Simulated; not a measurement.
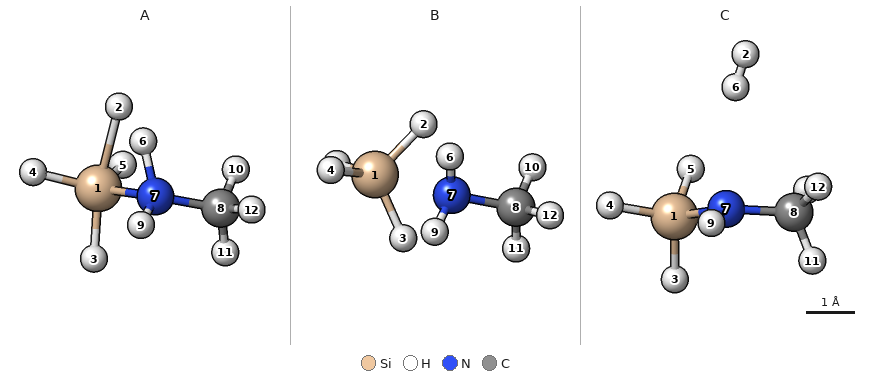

Three geometries of CH₉NSi: a saddle point and the two minima that it joins, in shuffled order. The picture is a ball-and-stick view, seen at a tilt. Sticks join atoms that are closer than about 1.2 times the sum of their covalent radii (a little more with hydrogen).

Stationary points at PBE0-D4/def2-TZVP, single-point energies with CCSD(T)/CBS, PBE-QIDH, SPW92 (LDA), PBE0-D4 (def2-TZVPP where no basis is named). The energies are electronic, without zero-point or thermal terms, and both ends are the minima reached downhill from the saddle, with any fragments still in contact. CCSD(T)/CBS stands for a frozen-core estimate: MP2 correlation extrapolated from def2-TZVPP and def2-QZVPP, CCSD(T) minus MP2 from the smaller set.

**Identify the saddle point and describe the reaction.**

Frame A is the saddle point. Counted by bonded pieces, B holds CH₅N + SiH₄ and C holds CH₇NSi + H₂. From B over the saddle to C, bonds form: Si1–N7 (2.87 → 1.87 → 1.72 Å), H2–H6 (3.03 → 1.16 → 0.75 Å). Bonds break: Si1–H2 (1.48 → 1.91 → 4.26 Å), H6–N7 (1.01 → 1.20 → 2.64 Å). The saddle has one imaginary mode, 1343i cm⁻¹. With CCSD(T)/CBS the barrier is 43.4 kcal/mol from B and 47.0 kcal/mol from C, and C lies 3.6 kcal/mol below B.

```
      level  barrier from B (kcal/mol)  barrier from C (kcal/mol)  C less B (kcal/mol)
CCSD(T)/CBS                       43.4                       47.0                 −3.6
   PBE-QIDH                       42.0                       44.7                 −2.7
SPW92 (LDA)                       29.0                       30.1                 −1.0
    PBE0-D4                       39.2                       41.1                 −1.9
```

Against CCSD(T)/CBS, PBE-QIDH comes closest on the barrier from B (−1.4 kcal/mol) and SPW92 (LDA) misses most (−14.4 kcal/mol).

Limits of the set-up: the start holds two separate molecules, 2.8 Å apart at their closest, whose relative position is a soft coordinate.

Time and hardware: 12 of the runs behind this (inputs of 12 atoms) needed 0.8 to 87 s of wall time each (median 2.9 s), on 4 threads of Arm Neoverse V1. Of these: PBE0-D4/def2-TZVPP (3 runs), 1.6 to 2.5 s each; PBE0-D4/def2-TZVP vibrational analysis (3 runs), 80 to 87 s each. Launch command: `dft run in.yaml --threads 4 --pin off --events-out ev --progress --plain --max-ram 9574MiB`. This isn't a like-for-like benchmark. The hosts were shared with other jobs. The program was a development build.
